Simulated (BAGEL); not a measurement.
# One shape, several levels: doublet C3H2FN+

Wanted: a comparison of 4 runs (UHF/STO-3G, ROHF/6-31G*, ROHF/def2-SVPD, UHF/def2-SVPD) of doublet C3H2FN+. 

The results are computed with BAGEL 1.2.2.

2 further runs of the same task are left out: 2 set aside as unsound or not needed.

### 1 The structure to begin with

C3H2FN+ has 7 atoms, charge +1, and is taken as a doublet. As SMILES of the parent species, `C=C(F)C#N`. The coordinates come from a GFN2-xTB relaxation. That shape belongs to the parent species and isn't relaxed for this state.

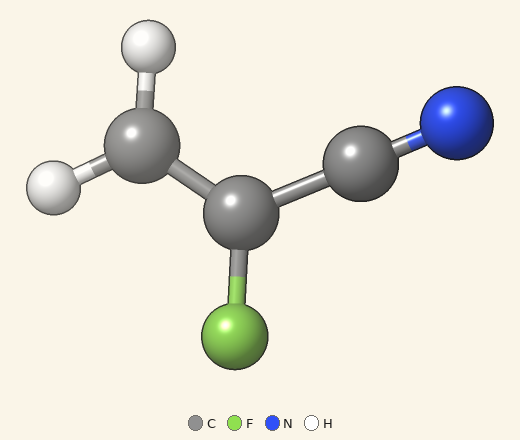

Viewed from a chosen angle; carbon grey, fluorine green, nitrogen blue, hydrogen white.

### 2 The energy at UHF/STO-3G (density fitting with qzvpp-jkfit) (run 1)

Input file calc.json:

```json
{ "bagel": [

{
  "title": "molecule",
  "basis": "sto-3g",
  "df_basis": "qzvpp-jkfit",
  "angstrom": true,
  "geometry": [
    { "atom": "C", "xyz": [       0.811480,      -0.135480,       0.675270 ] },
    { "atom": "C", "xyz": [      -0.170530,      -0.354170,      -0.189770 ] },
    { "atom": "F", "xyz": [      -0.473520,      -1.597990,      -0.604850 ] },
    { "atom": "C", "xyz": [      -0.979290,       0.671270,      -0.750470 ] },
    { "atom": "N", "xyz": [      -1.623990,       1.504920,      -1.196950 ] },
    { "atom": "H", "xyz": [       1.043180,       0.862200,       0.998460 ] },
    { "atom": "H", "xyz": [       1.392680,      -0.950760,       1.068310 ] }
  ]
},

{ "title": "uhf", "charge": 1, "nopen": 1 },

{ "title": "print", "file": "orbitals.molden", "orbitals": true }

]}
```

Command:

```
$ BAGEL_NUM_THREADS=1 BAGEL calc.json > calc.out
```

Standard output:

```text
* using 1 threads per process

  ===============================================================
  ===============================================================

  *** Geometry ***

  { "atom" : "C", "xyz" : [      1.533475,     -0.256020,      1.276075 ] },
  { "atom" : "C", "xyz" : [     -0.322255,     -0.669284,     -0.358613 ] },
  { "atom" : "F", "xyz" : [     -0.894823,     -3.019763,     -1.143001 ] },
  { "atom" : "C", "xyz" : [     -1.850590,      1.268516,     -1.418183 ] },
  { "atom" : "N", "xyz" : [     -3.068896,      2.843887,     -2.261908 ] },
  { "atom" : "H", "xyz" : [      1.971324,      1.629322,      1.886816 ] },
  { "atom" : "H", "xyz" : [      2.631784,     -1.796676,      2.018813 ] },

  Number of auxiliary basis functions:      415

  Since a DF basis is specified, we compute 2- and 3-index integrals:
    o Being stored without compression. Storage requirement is 0.002 GB

  Number of basis functions:       27
  Number of electrons      :       36

    * METHOD: MOLECULE                             0.23

  *** Open-shell HF ***

  === Nuclear Repulsion ===
   142.2618623966

      * DIIS with orbital gradients will be used.

  === UHF iteration (sto-3g) ===
      0       -264.49633785          0.07698529           0.04
      1       -264.61650743          0.06300361           0.04
      2       -264.65416363          0.05835471           0.04
      3       -264.77784836          0.00281111           0.04
      4       -264.77887520          0.00120868           0.04
      5       -264.77941776          0.00043526           0.04
      6       -264.77974289          0.00030298           0.04
      7       -264.78008306          0.00025112           0.04
      8       -264.78043293          0.00022035           0.04
      9       -264.78078432          0.00018569           0.04
[... 16 lines of this table left out ...]
     26       -264.78200272          0.00000006           0.05
     27       -264.78200272          0.00000002           0.04
     28       -264.78200272          0.00000001           0.04
     29       -264.78200272          0.00000000           0.04
    * SCF iteration converged.

    * S^2 (UHF) is 0.9193

    * Permanent dipole moment:
           (   -1.427245,     0.317789,    -1.178155) a.u.

    * METHOD: UHF                                  1.39

    * METHOD: PRINT                                0.00

  ===============================================================
```

Wall time 2 s (1 thread of Intel Xeon at 2.50GHz (Skylake/Cascade Lake), shared host).

### 3 A single-point energy at ROHF/6-31G(d) (density fitting with qzvpp-jkfit, spherical functions) (run 2)

Input file hf.json:

```json
{ "bagel": [

{
  "title": "molecule",
  "basis": "6-31gs.json",
  "df_basis": "qzvpp-jkfit",
  "angstrom": true,
  "geometry": [
    { "atom": "C", "xyz": [       0.811480,      -0.135480,       0.675270 ] },
    { "atom": "C", "xyz": [      -0.170530,      -0.354170,      -0.189770 ] },
    { "atom": "F", "xyz": [      -0.473520,      -1.597990,      -0.604850 ] },
    { "atom": "C", "xyz": [      -0.979290,       0.671270,      -0.750470 ] },
    { "atom": "N", "xyz": [      -1.623990,       1.504920,      -1.196950 ] },
    { "atom": "H", "xyz": [       1.043180,       0.862200,       0.998460 ] },
    { "atom": "H", "xyz": [       1.392680,      -0.950760,       1.068310 ] }
  ]
},

{ "title": "rohf", "charge": 1, "nopen": 1 },

{ "title": "print", "file": "orbitals.molden", "orbitals": true }

]}
```

The basis set 6-31G* is read from a file made from the Basis Set Exchange's data (not shown).

Command:

```
$ BAGEL_NUM_THREADS=1 BAGEL hf.json > hf.out
```

Standard output:

```text
* using 1 threads per process

  ===============================================================
  ===============================================================

  *** Geometry ***

  { "atom" : "C", "xyz" : [      1.533475,     -0.256020,      1.276075 ] },
  { "atom" : "C", "xyz" : [     -0.322255,     -0.669284,     -0.358613 ] },
  { "atom" : "F", "xyz" : [     -0.894823,     -3.019763,     -1.143001 ] },
  { "atom" : "C", "xyz" : [     -1.850590,      1.268516,     -1.418183 ] },
  { "atom" : "N", "xyz" : [     -3.068896,      2.843887,     -2.261908 ] },
  { "atom" : "H", "xyz" : [      1.971324,      1.629322,      1.886816 ] },
  { "atom" : "H", "xyz" : [      2.631784,     -1.796676,      2.018813 ] },

  Number of auxiliary basis functions:      415

  Since a DF basis is specified, we compute 2- and 3-index integrals:
    o Being stored without compression. Storage requirement is 0.018 GB

  Number of basis functions:       74
  Number of electrons      :       36

    * METHOD: MOLECULE                             0.36

  *** Open-shell HF ***

  === Nuclear Repulsion ===
   142.2618623966

      * DIIS with orbital gradients will be used.

  === ROHF iteration (6-31gs.json) ===
      0       -267.92045267          0.05876936           0.17
      1       -267.99024913          0.05757451           0.15
      2       -268.00378855          0.05480558           0.12
      3       -268.23867138          0.00386573           0.11
      4       -268.23979330          0.00172024           0.14
      5       -268.24026841          0.00052822           0.17
      6       -268.24036216          0.00023489           0.16
      7       -268.24039494          0.00010953           0.16
      8       -268.24040564          0.00004379           0.15
      9       -268.24041634          0.00002936           0.15
     10       -268.24041784          0.00001465           0.11
     11       -268.24041853          0.00000650           0.14
     12       -268.24041860          0.00000334           0.14
     13       -268.24041884          0.00000168           0.17
     14       -268.24041876          0.00000059           0.17
     15       -268.24041876          0.00000039           0.17
     16       -268.24041876          0.00000020           0.17
     17       -268.24041876          0.00000010           0.17
     18       -268.24041875          0.00000004           0.17
     19       -268.24041875          0.00000002           0.17
     20       -268.24041875          0.00000001           0.13
     21       -268.24041875          0.00000000           0.14
    * SCF iteration converged.

    * S^2 (ROHF) is 0.7500

    * Permanent dipole moment:
           (   -1.741267,     0.121418,    -1.470777) a.u.

    * METHOD: ROHF                                 3.59

    * METHOD: PRINT                                0.02

  ===============================================================
```

It took 4.5 s on 1 thread of Intel Xeon at 2.50GHz (Skylake/Cascade Lake), shared host.

Run 3 isn't shown in full; the table further down has it.

### 4 The energy at UHF/def2-SVPD (density fitting with qzvpp-jkfit) (run 4)

Input file input.json:

```json
{ "bagel" : [

{
  "title" : "molecule",
  "basis" : "def2-svpd.json",
  "df_basis" : "qzvpp-jkfit",
  "angstrom" : true,
  "geometry" : [
    { "atom" : "C", "xyz" : [    0.811480,   -0.135480,    0.675270 ] },
    { "atom" : "C", "xyz" : [   -0.170530,   -0.354170,   -0.189770 ] },
    { "atom" : "F", "xyz" : [   -0.473520,   -1.597990,   -0.604850 ] },
    { "atom" : "C", "xyz" : [   -0.979290,    0.671270,   -0.750470 ] },
    { "atom" : "N", "xyz" : [   -1.623990,    1.504920,   -1.196950 ] },
    { "atom" : "H", "xyz" : [    1.043180,    0.862200,    0.998460 ] },
    { "atom" : "H", "xyz" : [    1.392680,   -0.950760,    1.068310 ] }
  ]
},
{ "title" : "uhf", "charge" : 1, "nopen" : 1 },
{ "title" : "print", "file" : "orbitals.molden", "orbitals" : true }

]}
```

The basis set def2-SVPD is read from a file made from the Basis Set Exchange's data (not shown).

Command:

```
$ BAGEL_NUM_THREADS=1 BAGEL input.json > input.out
```

Standard output:

```text
* using 1 threads per process

  ===============================================================
  ===============================================================

  *** Geometry ***

  { "atom" : "C", "xyz" : [      1.533475,     -0.256020,      1.276075 ] },
  { "atom" : "C", "xyz" : [     -0.322255,     -0.669284,     -0.358613 ] },
  { "atom" : "F", "xyz" : [     -0.894823,     -3.019763,     -1.143001 ] },
  { "atom" : "C", "xyz" : [     -1.850590,      1.268516,     -1.418183 ] },
  { "atom" : "N", "xyz" : [     -3.068896,      2.843887,     -2.261908 ] },
  { "atom" : "H", "xyz" : [      1.971324,      1.629322,      1.886816 ] },
  { "atom" : "H", "xyz" : [      2.631784,     -1.796676,      2.018813 ] },

  Number of auxiliary basis functions:      415

  Since a DF basis is specified, we compute 2- and 3-index integrals:
    o Being stored without compression. Storage requirement is 0.047 GB

  Number of basis functions:      119
  Number of electrons      :       36

    * METHOD: MOLECULE                             0.54

  *** Open-shell HF ***

  === Nuclear Repulsion ===
   142.2618623966

      * DIIS with orbital gradients will be used.

  === UHF iteration (def2-svpd.json) ===
      0       -267.73677336          0.04064370           0.27
      1       -267.85391603          0.03534381           0.28
      2       -267.89815070          0.03056775           0.28
      3       -268.03808963          0.00272100           0.35
      4       -268.04009865          0.00128572           0.35
      5       -268.04112494          0.00028346           0.34
      6       -268.04162958          0.00019876           0.35
      7       -268.04206547          0.00019337           0.32
      8       -268.04232817          0.00018339           0.22
      9       -268.04311143          0.00015297           0.22
[... 24 lines of this table left out ...]
     34       -268.04417591          0.00000003           0.28
     35       -268.04417591          0.00000002           0.26
     36       -268.04417591          0.00000001           0.25
     37       -268.04417591          0.00000001           0.21
    * SCF iteration converged.

    * S^2 (UHF) is 0.9425

    * Permanent dipole moment:
           (   -1.673271,    -0.013855,    -1.429942) a.u.

    * METHOD: UHF                                 11.51

    * METHOD: PRINT                                0.02

  ===============================================================
```

It took 13 s on 1 thread of Intel Xeon at 2.50GHz (Skylake/Cascade Lake), shared host.

### 5 The series

```
run                                                                level  energy (Eh)   ⟨S²⟩  wall time
  1                        UHF/STO-3G (density fitting with qzvpp-jkfit)  -264.782003  0.919        2 s
  2  ROHF/6-31G* (density fitting with qzvpp-jkfit, spherical functions)  -268.240419  0.750      4.5 s
  3                    ROHF/def2-SVPD (density fitting with qzvpp-jkfit)  -268.034718  0.750      7.5 s
  4                     UHF/def2-SVPD (density fitting with qzvpp-jkfit)  -268.044176  0.943       13 s
```

### 6 Summary of results

```
           quantity          value
run 4: total energy  -268.04418 Eh
        run 4: ⟨S²⟩          0.943
```

In words: In run 1 the basis is minimal, so the values are rough. Spin contamination of the reference: run 4 ⟨S²⟩ = 0.94, run 1 ⟨S²⟩ = 0.92. All runs together took 27 s, the longest 13 s.
